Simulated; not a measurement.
# Simulated STM of Au(100)-p(2x2)-Co, hollow site, part 2 of 4

Wanted: filled- and empty-state images of Au(100)-p(2x2)-Co, hollow site.

Plane-wave DFT, PBE, built-in PAW (the session's first sound run).

So far, work function, upper face (eV): step 2 (relaxing the slab) 4.19.

## 3. Images and spectra

This step: plane-wave DFT, PBE, built-in PAW; Tersoff-Hamann images.

In the Tersoff-Hamann model the current follows the density of the states between the Fermi level and the bias, at the tip's place. That density is a faint tail, so the mesh is dense, empty bands are added and converged tightly, and narrow windows give the spectrum.

The input, input.yaml:

```yaml
crystal:
  lattice:
    - [5.7699913345, 0.0, 0.0]
    - [0.0, 5.7699913345, 0.0]
    - [0.0, 0.0, 24.8455074616]
  atoms:
    - { symbol: Au, position: [0.25, 0.25, 0.3421141634] }
    - { symbol: Au, position: [0.25, 0.75, 0.3421141634] }
    - { symbol: Au, position: [0.75, 0.25, 0.3421141634] }
    - { symbol: Au, position: [0.75, 0.75, 0.3421141634] }
    - { symbol: Au, position: [0.0, 0.0, 0.4242215626] }
    - { symbol: Au, position: [0.0, 0.5, 0.4242215626] }
    - { symbol: Au, position: [0.5, 0.0, 0.4242215626] }
    - { symbol: Au, position: [0.5, 0.5, 0.4242215626] }
    - { symbol: Au, position: [0.25, 0.25, 0.5101381399] }
    - { symbol: Au, position: [0.25, 0.75, 0.5103261482] }
    - { symbol: Au, position: [0.75, 0.25, 0.5103261482] }
    - { symbol: Au, position: [0.75, 0.75, 0.5114300941] }
    - { symbol: Au, position: [-0.0066487556, -0.0066487556, 0.5981324817] }
    - { symbol: Au, position: [-0.0066487556, 0.5066487556, 0.5981324817] }
    - { symbol: Au, position: [0.5066487556, -0.0066487556, 0.5981324817] }
    - { symbol: Au, position: [0.5066487556, 0.5066487556, 0.5981324817] }
    - { symbol: Co, position: [0.25, 0.25, 0.6552060996], spin: 2.0 }
magnetization:
  spin_polarized: true
kpoints:
  mp_grid: { grid: [10, 10, 1] }
hamiltonian:
  xc: pbe
scf:
  occupations: { method: fermi_dirac, width: 0.05 }
  convergence: { dr2_threshold: 1.0e-09 }
  n_extra_bands: 33
efield:
  axis: 3
  dipole_correction: true
  ramp_position: 0.97
  ramp_width: 0.06
output:
  band_densities:
    - { e_range: [-0.05, 0] }
    - { e_range: [-0.4, 0] }
    - { e_range: [-1.2, 0] }
    - { e_range: [0, 0.05] }
    - { e_range: [0, 0.4] }
    - { e_range: [0, 1.2] }
    - { e_range: [-2.0, -1.8] }
    - { e_range: [-1.8, -1.6] }
    - { e_range: [-1.6, -1.4] }
    - { e_range: [-1.4, -1.2] }
    - { e_range: [-1.2, -1.0] }
    - { e_range: [-1.0, -0.8] }
    - { e_range: [-0.8, -0.6] }
    - { e_range: [-0.6, -0.4] }
    - { e_range: [-0.4, -0.2] }
    - { e_range: [-0.2, 0.0] }
    - { e_range: [0.0, 0.2] }
    - { e_range: [0.2, 0.4] }
    - { e_range: [0.4, 0.6] }
    - { e_range: [0.6, 0.8] }
    - { e_range: [0.8, 1.0] }
    - { e_range: [1.0, 1.2] }
    - { e_range: [1.2, 1.4] }
    - { e_range: [1.4, 1.6] }
    - { e_range: [1.6, 1.8] }
    - { e_range: [1.8, 2.0] }
  band_residual_tolerance: 0.0001
  dos: { projected: true, e_range: [-5, 4] }
  write_potential: true
  write_density: true
  volumetric_format: npy
```

Run with:

```sh
dft run input.yaml --threads 4 --pin off --max-ram 12288MiB --backend cpu --events-out ev --progress --plain --runs-dir out
```

Numbers of over 12 decimals in the logs are rounded to 6 here.

The log of the run:

```text
[...]
Crystal: 17 atoms, lattice volume = 827.177 Å³
Basis set: ecut = 420 eV, 16279 PW (Γ)
Bands: 194, of which v1, the nominal top of the filled ones, is band 161 counted from 1 (160 counted from 0)
Symmetry: 8 space group operations
k-points: 21 of 100
[...]
Starting moments: Σ|m| = 2 μB on 1 of 17 sites
[...]
SCF iter   1: F=—  HF=-215512.534722 eV  |F-HF|=—  |Δ(HF+E_count)|=         —  Δρ=2.31e-2 (↑2.26e-2 ↓2.31e-2)  dr2=2.38e1  dr2_m=3.89e-2  M=1.933 μB ∫|m|=2.174 μB  β_m=1.00  ethr=3.10e-3  p=-0.000 e·Å  D=-1.97e-6 V/Å  ΔV_dip=0.00 eV  dr2_dipole=5.90e-1  V_vac-E_F(+/−)=4.41/4.41 eV  ⟨swp⟩=7.3  Hψ=33248  notcnv=0  defer=234
[...]
SCF iter  16: F=-215510.065773 eV  HF=-215510.065773 eV  |F-HF|=5.82e-10  |Δ(HF+E_count)|=  5.82e-11  Δρ=9.44e-8 (↑5.58e-8 ↓9.44e-8)  dr2=2.38e-10  dr2_m=1.53e-11  M=2.238 μB ∫|m|=2.586 μB  ethr=1.00e-12  p=0.165 e·Å  D=3.60e-2 V/Å  ΔV_dip=-0.90 eV  dr2_dipole=2.85e-11  V_vac-E_F(+/−)=4.18/5.08 eV  ⟨swp⟩=19.1  Hψ=43320  notcnv=0
SCF 1 converged in 16 iterations: F = -215510.065773 eV  dr2 = 2.38e-10
[...]
Symmetry: 4 space group operations
k-points: 36 of 100
[...]
SCF iter   1: F=—  HF=-215510.065773 eV  |F-HF|=—  |Δ(HF+E_count)|=         —  Δρ=9.38e-8 (↑5.39e-8 ↓9.38e-8)  dr2=2.29e-10  dr2_m=1.52e-11  M=2.238 μB ∫|m|=2.586 μB  ethr=1.00e-12  p=0.165 e·Å  D=3.60e-2 V/Å  ΔV_dip=-0.90 eV  dr2_dipole=2.85e-11  V_vac-E_F(+/−)=4.18/5.08 eV  ⟨swp⟩=1.0  Hψ=52497  notcnv=0
efield: sawtooth ramp at fractional position 0.9700 (kept from the solve that this one continues, or follows in the run), width 0.0600; the density the first Hamiltonian is built on has a dipole p = 0.165 e·Å; the dipole correction subtracts the counter field D = 3.60e-2 V/Å, which shifts the + side's vacuum level by -0.90 eV against the − side's; the planar-averaged density in the ramp window peaks in size at 1.3e-5 e/Å³
[...]
SCF iter   2: F=—  HF=-215510.065773 eV  |F-HF|=—  |Δ(HF+E_count)|=   7.54e-9  Δρ=4.43e-6 (↑3.35e-7 ↓4.43e-6)  dr2=4.37e-7  dr2_m=3.40e-8  M=2.238 μB ∫|m|=2.586 μB  β_m=0.30  ethr=1.00e-12  p=0.165 e·Å  D=3.60e-2 V/Å  ΔV_dip=-0.90 eV  dr2_dipole=1.31e-7  V_vac-E_F(+/−)=4.18/5.08 eV  ⟨swp⟩=4.2  Hψ=28359  notcnv=0
[...]
SCF iter   8: F=-215510.065773 eV  HF=-215510.065773 eV  |F-HF|=9.90e-10  |Δ(HF+E_count)|=   1.14e-9  Δρ=5.28e-8 (↑3.21e-8 ↓5.28e-8)  dr2=5.58e-11  dr2_m=1.23e-12  M=2.238 μB ∫|m|=2.586 μB  ethr=1.00e-12  p=0.165 e·Å  D=3.60e-2 V/Å  ΔV_dip=-0.90 eV  dr2_dipole=1.21e-12  V_vac-E_F(+/−)=4.18/5.08 eV  ⟨swp⟩=1.4  Hψ=27178  notcnv=0
SCF 2 converged in 8 iterations: F = -215510.065773 eV  dr2 = 5.58e-11
[...]
SCF converged after 16 iterations
Magnetization: 2.2383 μB (161.6191 up, 159.3809 down)
Absolute magnetization: 2.5920 μB (∫|ρ↑−ρ↓|, with the PAW one-centre terms)
[...]
Per-site moments (μB) at R_I (Å): [(0.00297819, 1.190061), (-0.00332176, 1.190061), (-0.00332176, 1.190061), (0.0035069, 1.190061), (9.809331767819935e-5, 1.190061), (9.809331767836752e-5, 1.190061), (9.809331767833092e-5, 1.190061), (9.809331767833264e-5, 1.190061), (-0.000598897, 1.190062), (-0.009561, 1.190062), (-0.009561, 1.190062), (-0.00271218, 1.190114), (0.028004, 1.043282), (0.028004, 1.043282), (0.028004, 1.043282), (0.028004, 1.043282), (2.068787, 1.043282)]
Free energy (F): -215510.065773 eV
[...]
Internal energy: -215509.991610 eV  (E = F + TS)
E sigma→0 (E₀):  -215510.028692 eV
Entropy (-TS):   -0.074163 eV (-4.363 meV/atom)
Fermi energy:    3.961944 eV
Dipole field:    D = 0.036045 V/Å  (p = 0.164770 e·Å, saw-weighted, corrected)
Work function:   Φ+ = 4.1810 eV   Φ− = 5.0765 eV
[...]
--- Band table (eV; the first three rows and the last of 42) ---
  k-point 0 ↑: bands = [... 157 lower, 3.7719, 3.7891, 3.7891, 3.8895, 3.9529, 4.1821, 4.1821, 4.2793, ... 29 higher]
  k-point 1 ↑: bands = [... 157 lower, 3.1247, 3.2024, 3.8901, 3.9708, 4.0469, 4.2814, 4.3992, 4.8479, ... 29 higher]
  k-point 2 ↑: bands = [... 157 lower, 2.6474, 3.1711, 3.8199, 4.0773, 4.1538, 4.4341, 4.5900, 5.2021, ... 29 higher]
  k-point 20 ↓: bands = [... 157 lower, 3.5269, 3.7001, 3.7131, 3.7131, 4.1623, 4.2080, 4.3769, 4.3769, ... 29 higher]
--- Band densities, each state counted as filled ---
  window                                       electrons  max residual (eV)  cut levels
  e_range: [-0.05, 0]                0.170000 + 0.240000             1.4e-6           0
  e_range: [-0.4, 0]                 1.040000 + 1.570000             1.5e-6           0
  e_range: [-1.2, 0]                 3.130000 + 5.350000             1.7e-6           0
  e_range: [0, 0.05]                 0.160000 + 0.420000             1.9e-6           0
  e_range: [0, 0.4]                  1.080000 + 2.630000             8.4e-6           0
  e_range: [0, 1.2]                  3.130000 + 5.430000             3.5e-5           0
  e_range: [-2, -1.8]                4.420000 + 3.950000             1.6e-6           0
  e_range: [-1.8, -1.6]              2.710000 + 1.440000             1.3e-6           0
  e_range: [-1.6, -1.4]              1.820000 + 0.980000             1.9e-6           0
  e_range: [-1.4, -1.2]              1.010000 + 0.740000             1.7e-6           0
  e_range: [-1.2, -1]                0.570000 + 0.540000             1.6e-6           0
  e_range: [-1, -0.8]                0.400000 + 0.640000             1.5e-6           0
  e_range: [-0.8, -0.6]              0.720000 + 1.090000             1.6e-6           0
  e_range: [-0.6, -0.4]              0.400000 + 1.510000             1.7e-6           0
  e_range: [-0.4, -0.2]              0.490000 + 0.790000             1.5e-6           0
  e_range: [-0.2, 0]                 0.550000 + 0.780000             1.5e-6           0
  e_range: [0, 0.2]                  0.570000 + 1.640000             2.7e-6           0
  e_range: [0.2, 0.4]                0.510000 + 0.990000             8.4e-6           0
  e_range: [0.4, 0.6]                0.460000 + 0.860000             3.5e-5           0
  e_range: [0.6, 0.8]                0.550000 + 0.470000             2.1e-5           0
  e_range: [0.8, 1]                  0.520000 + 0.790000             3.1e-5           0
  e_range: [1, 1.2]                  0.520000 + 0.680000             2.6e-5           0
  e_range: [1.2, 1.4]                0.760000 + 0.320000             2.2e-5           0
  e_range: [1.4, 1.6]                0.350000 + 0.640000             2.1e-5           0
  e_range: [1.6, 1.8]                0.620000 + 0.590000             2.6e-5           0
  e_range: [1.8, 2]                  0.720000 + 0.560000             1.4e-5           0
```

Elapsed: 17 min, on 4 threads of Arm Neoverse V1, shared host; peak memory 9.8 GiB; 67 min of CPU time.

This step gave:

```yaml
energy_at_zero_smearing: -215510.0287 eV
total_moment: 2.238 μB
work_function_upper_face: 4.181 eV
work_function_lower_face: 5.077 eV
dipole_along_the_normal: 0.1648 e·Å
decay_constant_at_minus_0p05_v: 1.125 Å⁻¹
decay_constant_at_minus_0p4_v: 1.121 Å⁻¹
decay_constant_at_minus_1p2_v: 1.167 Å⁻¹
decay_constant_at_plus_0p05_v: 1.102 Å⁻¹
decay_constant_at_plus_0p4_v: 1.093 Å⁻¹
decay_constant_at_plus_1p2_v: 1.026 Å⁻¹
step_between_the_vacuum_levels: -0.8956 eV
```

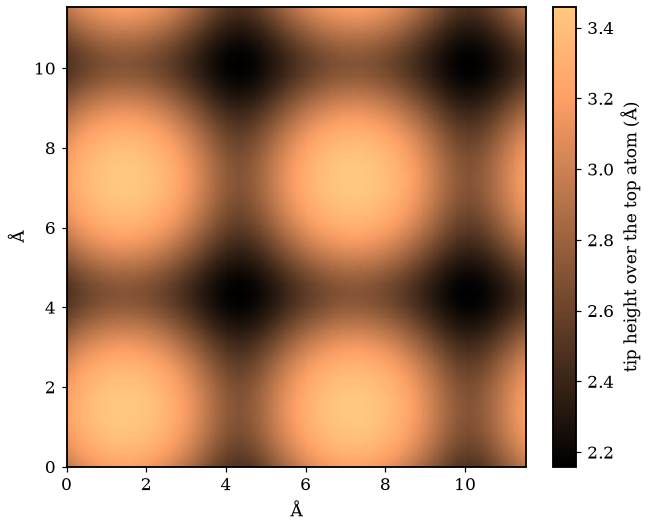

Tip height over the top atom over a1 and a2. Constant current at the density 2.215e-04 e/Å^3, sample bias +1.2 V. The cell is repeated, with its origin at the lower left corner.

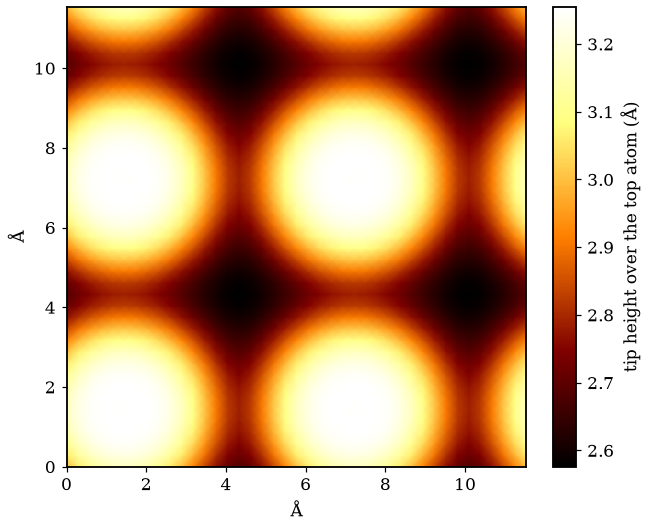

Tip height over the top atom over a1 and a2. Constant current at the density 2.243e-06 e/Å^3, sample bias -0.05 V. The cell is repeated, with its origin at the lower left corner.

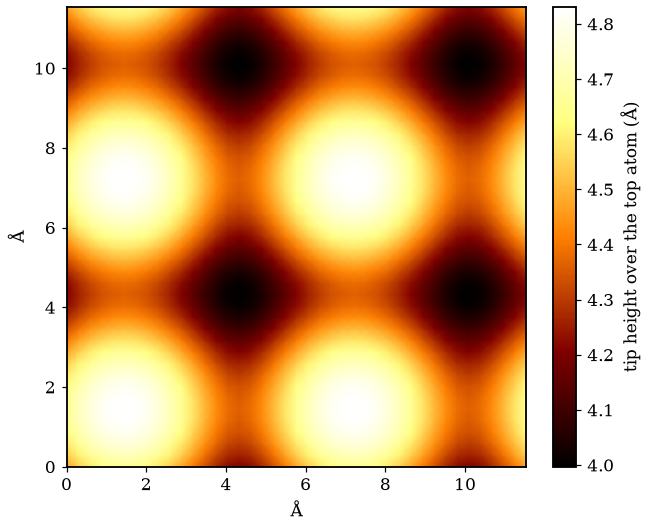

Tip height over the top atom over a1 and a2. Constant current at the density 1.258e-06 e/Å^3, sample bias -0.4 V. The cell is repeated, with its origin at the lower left corner.

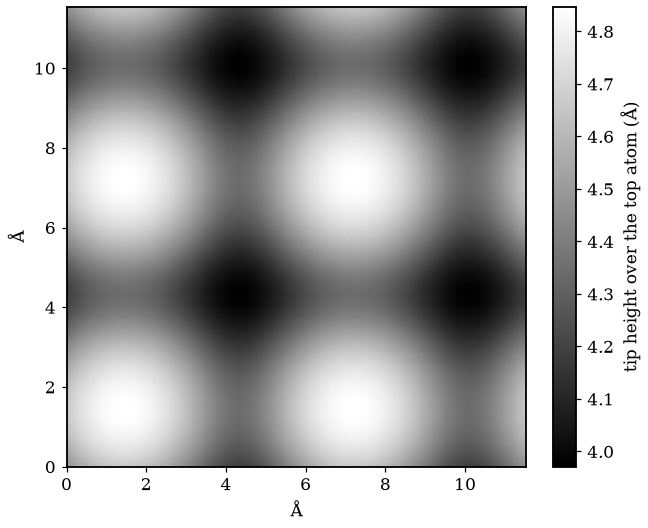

Tip height over the top atom over a1 and a2. Constant current at the density 2.542e-06 e/Å^3, sample bias -1.2 V, tip polarisation 0.4 along the up spin. The cell is repeated, with its origin at the lower left corner.

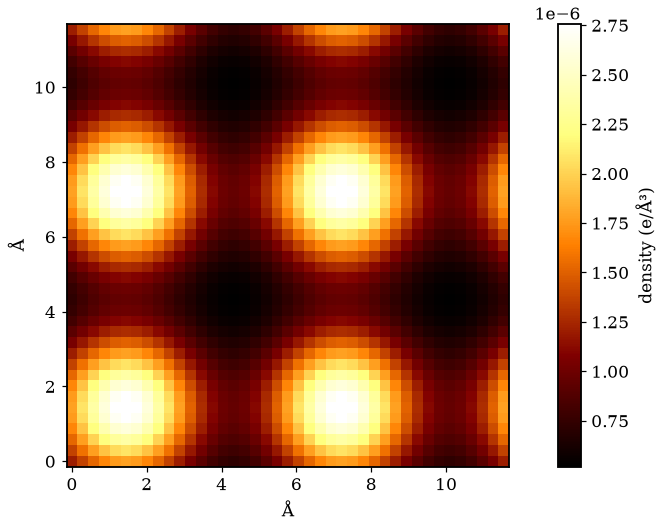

Density over a1 and a2. Constant height 4.5 Å over the top atom, sample bias -0.4 V, tip polarisation 0.4 along the up spin. The cell is repeated, with its origin at the lower left corner.

The local density of states 4 A over the top atom by energy, zero at the Fermi level; values in e/(Å³ eV):

```
energy (eV)  mean over the cell  over Co (atom 17)  over Au (atom 13)
      -1.90              1.1e-6             1.6e-6             1.1e-6
      -1.70              2.0e-6             6.3e-6             1.7e-6
      -1.50              6.1e-6             2.5e-5             4.9e-6
      -1.30              3.4e-6             9.0e-6             3.2e-6
      -1.10              2.3e-6             5.7e-6             2.2e-6
      -0.90              1.7e-6             4.1e-6             1.6e-6
      -0.70              8.9e-6             2.4e-5             8.2e-6
      -0.50              9.1e-6             4.2e-5             7.0e-6
      -0.30              1.4e-5             3.7e-5             1.3e-5
      -0.10              5.6e-6             1.4e-5             5.3e-6
      -0.03              4.6e-6             7.2e-6             4.7e-6
       0.03              1.6e-5             4.1e-5             1.5e-5
       0.10              2.3e-5             5.4e-5             2.2e-5
       0.30              9.0e-6             1.8e-5             8.9e-6
       0.50              2.5e-5             5.9e-5             2.4e-5
       0.70              1.9e-5             5.3e-5             1.8e-5
       0.90              3.0e-5             6.2e-5             2.9e-5
       1.10              3.8e-5             8.5e-5             3.6e-5
       1.30              6.9e-5             1.7e-4             6.5e-5
       1.50              6.9e-5             1.7e-4             6.5e-5
       1.70              8.6e-5             2.3e-4             8.2e-5
       1.90              7.9e-5             1.8e-4             7.7e-5
```

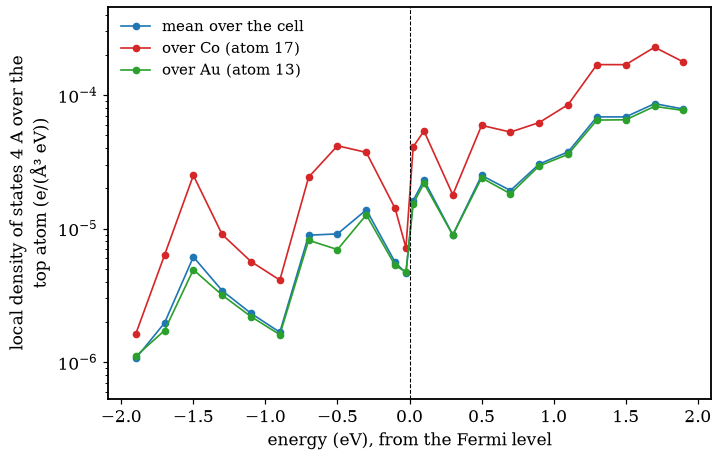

Local density of states 4 A over the top atom, plotted against energy.

The spin polarisation of the vacuum states at 4 A by energy, zero at the Fermi level:

```
energy (eV)  mean over the cell  over Co (atom 17)  over Au (atom 13)
      -1.90              0.0800            -0.0237              0.118
      -1.70               0.707              0.827              0.672
      -1.50               0.876              0.933              0.849
      -1.30               0.453              0.595              0.419
      -1.10               0.382              0.443              0.377
      -0.90              -0.157             0.0249             -0.175
      -0.70               0.578              0.458              0.603
      -0.50              -0.805             -0.875             -0.756
      -0.30               0.147           -0.00530              0.180
      -0.10              -0.353             -0.383             -0.325
      -0.03              -0.352             -0.535             -0.305
       0.03              -0.392             -0.546             -0.371
       0.10             -0.0529            -0.0161            -0.0558
       0.30              -0.557             -0.271             -0.582
       0.50             -0.0355              0.126            -0.0629
       0.70               0.324              0.340              0.314
       0.90              -0.132             -0.162             -0.138
       1.10             -0.0949            0.00478             -0.104
       1.30               0.531              0.559              0.527
       1.50              0.0557              0.112             0.0488
       1.70               0.144              0.187              0.135
       1.90              -0.251             -0.335             -0.232
```

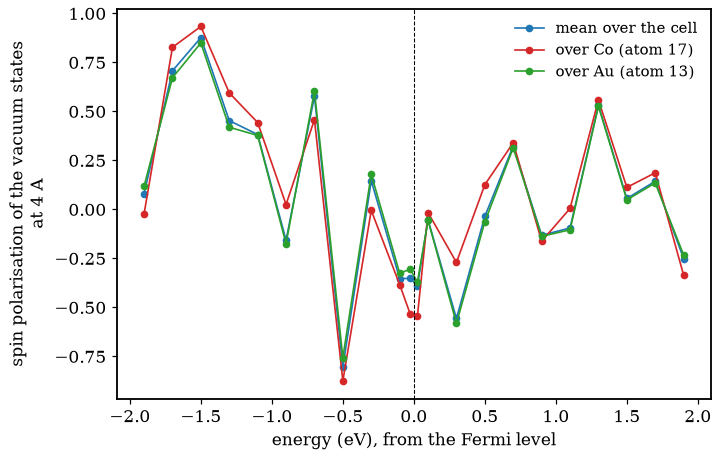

Spin polarisation of the vacuum states at 4 A, plotted against energy.

States from 0 to 1.2 eV. Table of planar mean of the window's density by height over the top atom:

```
height over the top atom (Å)  planar mean of the window's density (e/Å³)
                        1.50                                     0.00408
                        1.75                                     0.00256
                        2.00                                     0.00158
                        2.25                                      9.8e-4
                        2.50                                      6.0e-4
                        2.75                                      3.7e-4
                        3.00                                      2.2e-4
                        3.25                                      1.3e-4
                        3.50                                      8.0e-5
                        3.75                                      4.8e-5
                        4.00                                      2.9e-5
                        4.25                                      1.7e-5
                        4.50                                      1.0e-5
                        4.75                                      6.1e-6
                        5.00                                      3.7e-6
                        5.25                                      2.2e-6
                        5.50                                      1.3e-6
                        5.75                                      7.9e-7
                        6.00                                      4.8e-7
                        6.25                                      2.9e-7
                        6.50                                      1.7e-7
                        6.75                                      1.1e-7
                        7.00                                      6.6e-8
```

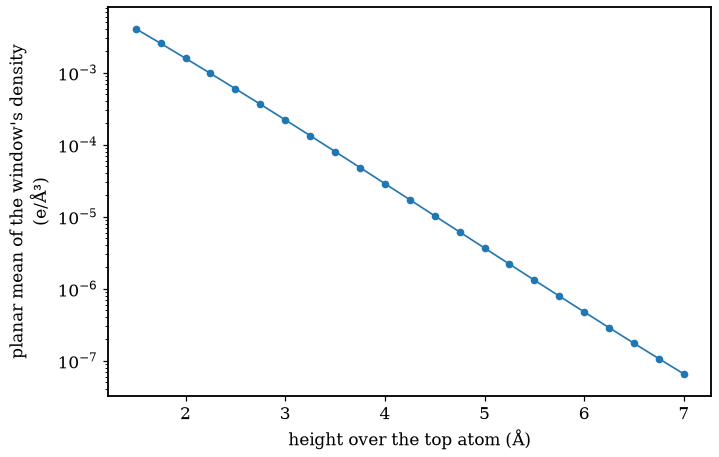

Planar mean of the window's density, plotted against height over the top atom.

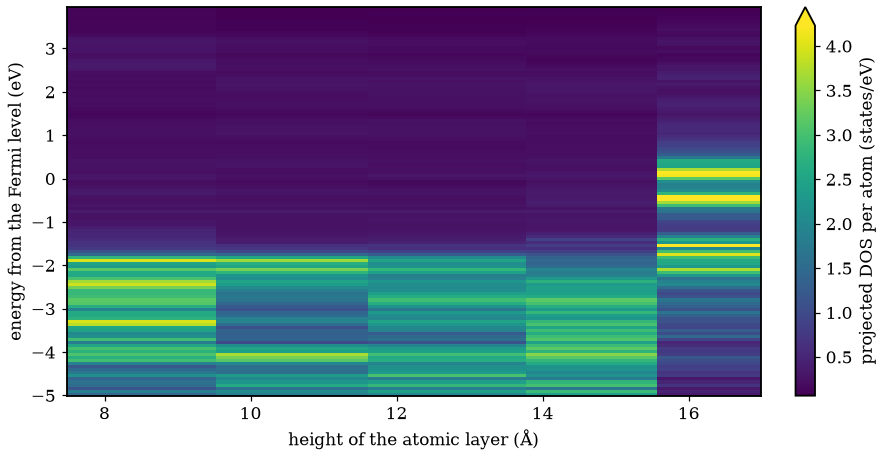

Projected DOS per atom over height of the atomic layer and energy from the Fermi level. Layers: Au4 Au4 Au4 Au4 Co from below.

Site moment by atom:

```
atom  site moment (μB)
 Au1              0.00
 Au2              0.00
 Au3              0.00
 Au4              0.00
 Au5              0.00
 Au6              0.00
 Au7              0.00
 Au8              0.00
 Au9              0.00
Au10             -0.01
Au11             -0.01
Au12              0.00
Au13              0.03
Au14              0.03
Au15              0.03
Au16              0.03
Co17              2.07
```

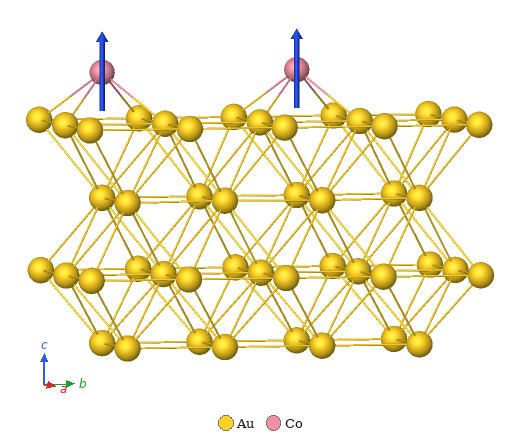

Site moment as arrows, the longest 2.07 μB. Up and down stand for the sign. Arrows give size and sign along the axis of quantisation, drawn up and down the page. 1×2×1 cells are drawn. Some periodic images of atoms are drawn too.

(Continued in part 3 of 4.)

[Logs are printed without paths, hosts, clocks, repeated set-up lines and the standing remarks that a program may print on its own settings, such as how far it seeks lower states.]

[Hosts, paths, dates, database ids (printed as entryN), source tags and the programs' standing remarks are cut or masked in the printed files.]
